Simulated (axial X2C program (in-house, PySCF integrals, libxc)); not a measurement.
Relativistic diatomic calculation for RfC

RfC, single determinant with M_S = 1 and |Λ| = 1. Computed at this level: PBE0, spin-free X2C-1e, Rf dyall-cv3z, C dyall-v3z (cores contracted) (axial X2C program (in-house, PySCF integrals, libxc)).

### The input
```
{"zs": [104, 6], "q": 0, "bas": ["dyall-cv3z", "dyall-v3z"], "levels": ["PBE0", "HF", "BHandHLYP"], "cc": true, "r0": 2.07, "thr": -1.0, "nmax": 90, "npts": 10, "nst": 2, "ntry": 6}
```

The line is the task of a batch: nuclear charges, charge, bases, the levels to run, a first guess of the distance and further settings. This report covers PBE0 without spin-orbit coupling. The log is that of the reference distance 1.982 Å, started from orbitals converged before.

The run was one of a batch that the task file lists, launched with:
```bash
python <driver script> task.json out
```

### Output
```
spin-free X2C-1e  PBE0
basis functions 264  fitting functions 1219  grid points 5081
iter        total energy     max residual
   1     -38567.293744872     3.40e-05
   2     -38567.293744874     3.60e-05
   3     -38567.293744883     2.03e-05
   4     -38567.293744885     9.59e-06
converged
one-electron -52449.67644072  Coulomb 14337.66981305  exact exchange -152.59099188  xc functional -469.29883956  nuclear repulsion 166.60271424
```

### The points of the curve

```
R (Å)    E (hartree)  dipole (D; origin at the first atom, positive when the second is positive)  highest filled (eV)  lowest empty (eV)
1.863  −38567.284519                                                                       −3.42                −5.82              −3.49
1.923  −38567.291308                                                                       −3.68                −5.60              −3.32
1.982  −38567.293745                                                                       −3.92                −5.40              −3.18
2.051  −38567.292319                                                                       −4.17                −5.19              −3.03
2.121  −38567.287501                                                                       −4.37                −4.99              −2.91
```

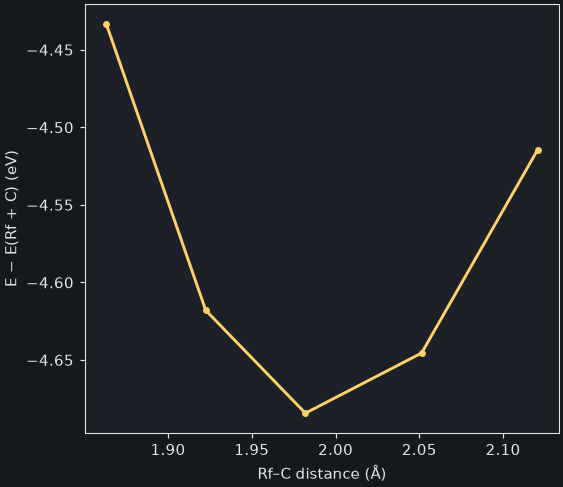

Fig. 1: Energy at 5 bond lengths, for one set of occupations held fixed; the line joins the points. A polynomial of degree 3 through 5 points gives rₑ = 1.992 Å, ωₑ = 767.4 cm⁻¹ and Bₑ = 0.3698 cm⁻¹. The minimum lies 4.69 eV below Rf + C, each computed as one determinant at the same level.

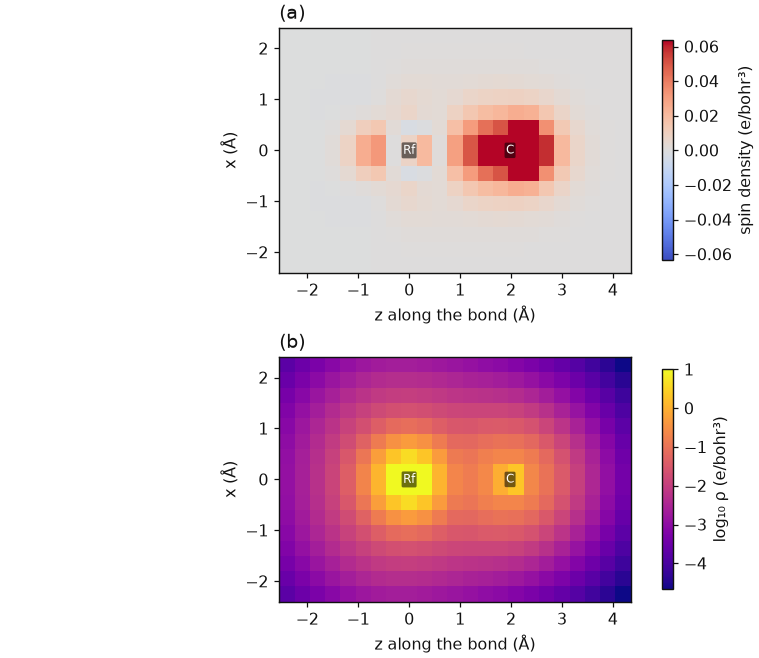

Fig. 2: (a) spin density; (b) electron density on a logarithmic scale, in a plane that holds the axis, at 1.98 Å, on points 0.3 Å apart (one half computed, the other mirrored); the structure near the nuclei is finer than these points.

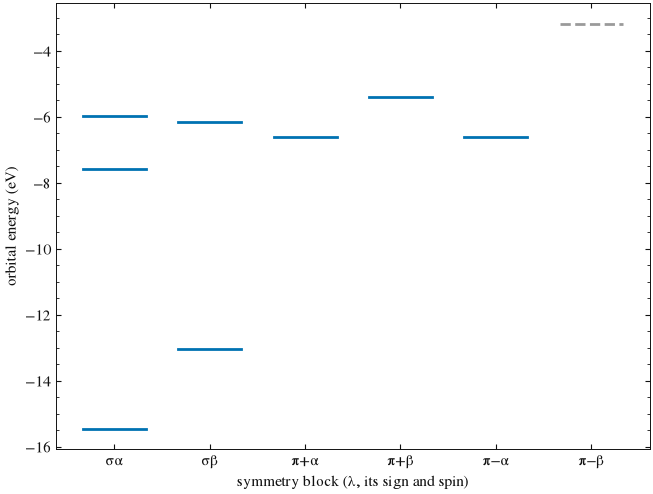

Fig. 3: Orbital energies near the frontier at 1.98 Å, filled (solid) and empty (dashed); a label such as π−α means λ = −1 and α spin. The highest filled orbital (π+β; 48 % C p, 46 % Rf d) lies at −5.40 eV, the lowest empty one (π−β; 52 % Rf d, 43 % C p) at −3.18 eV.

### Key numbers

- outcome: converged
- bond length rₑ: 1.992 Å
- ωₑ: 767.4 cm⁻¹
- energy at the minimum: −38567.29379 hartree
- depth below the fragments: 4.69 eV
- largest ⟨S²⟩ along the curve: 2.08
- hardware: 1 CPU thread, shared host
- wall time: 6.5 s

### Remarks

To bear in mind: 5 of the 10 points asked for were kept.
